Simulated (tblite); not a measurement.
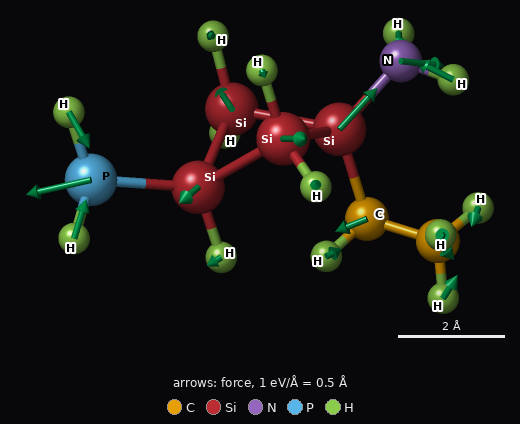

Starting geometry of C2H14NPSi4 with the computed forces as green arrows. The picture is a ball-and-stick view, seen at a tilt.

All numbers below come from GFN2-xTB geometry optimisation, gas phase (tblite 0.8.0). 

**Is this structure relaxed? If not, where do the atoms go?**

It isn't relaxed: the largest force vector, on the P atom, is 2.60 eV/Å. The final displacements have little in common with the starting forces (cosine between the two patterns 0.15). The atom that moves furthest after the best rigid fit is an H atom (2.46 Å). Largest moves by element: H 2.46 Å, P 1.41 Å, Si 1.09 Å, C 0.74 Å, N 0.68 Å. Near-neighbour distances that change, for instance: Si–Si 3.034 → 3.406 Å, Si–Si 2.978 → 3.324 Å, Si–Si 2.242 → 2.395 Å, Si–Si 2.234 → 2.372 Å. Bond angles that change, for instance: Si–P–H 116.7° → 94.1°, H–P–H 114.2° → 91.8°, P–Si–H 116.1° → 100.6°. Among other motions, torsion angles change about Si–Si by about 45°, Si–Si by about 40°, C–Si by about 30°. After 168 geometry steps the energy has fallen by 227.4 kJ/mol.

The GFN2-xTB geometry optimisation behind this (22 atoms in its input) needed 4.6 s on one thread of Arm Neoverse N1, with a peak memory of 0.18 GiB. The host was shared, so the time is rough.
